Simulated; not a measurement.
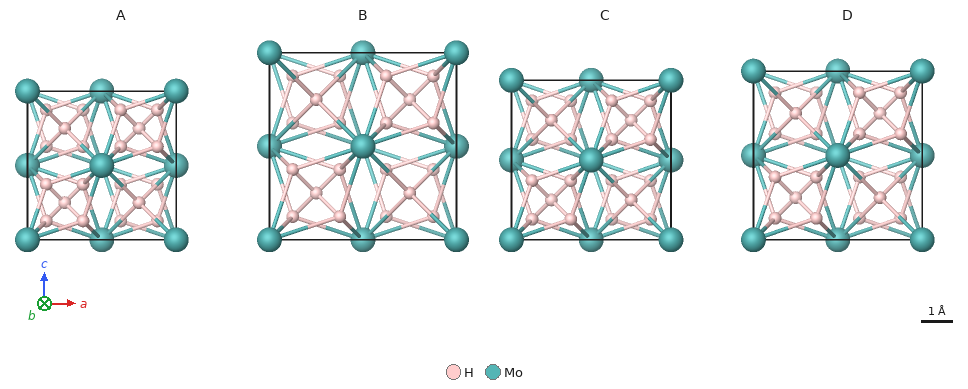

4 geometries from one relaxation of crystalline MoH₅ (a generated structure, set up in F-43m) (coarse preliminary run), in shuffled order. The picture is a ball-and-stick view of the conventional cell (4 times the calculation's cell), seen along the b axis. Lengths and directions refer to the drawn axes.

These are results of DFT PBE, scalar-relativistic, plane waves, PAW, not measurements. Settings: plane-wave cutoff 420 eV; k-point mesh 6 × 6 × 6; occupations gaussian; smearing width 0.1 eV; no spin polarisation; cell and atoms relaxed; force threshold 0.04 eV/Å; at most 70 steps.

Order the frames from highest to lowest energy.

Answer. B, D, C, A. They are steps 0, 2, 3, 8, at +5.105 eV per cell of the calculation, +1.853 eV per cell of the calculation, +0.627 eV per cell of the calculation relative to the last. The largest moves relative to the cell, 0.021 Å, are those of H atoms. Mo stays in place. Cell: a = b = c 6.126 → 4.872 Å (−20.5 %). Volume −49.7 %. Some distances before and after: H–Mo 2.653 → 2.110 Å, H–Mo 2.541 → 2.017 Å. The space group stays F-43m (No. 216). Over 6 accepted moves (8 points after the start) the energy falls by 5.105 eV per cell of the calculation. The largest force component goes from 0.2 to 0.00079 eV/Å. The pressure goes from −32.11 to −0.13 GPa. The line search rejected the trial step at point 5 of the run, counted from 0. At 1 point the geometry stayed and the basis and grid were re-selected for the new cell (energy shift of 11.3 meV per cell of the calculation at most each time). Cost: 9.3 s on 1 thread of Intel(R) Xeon(R) Platinum 8488C (Sapphire Rapids) (shared host), peak memory 0.35 GiB.
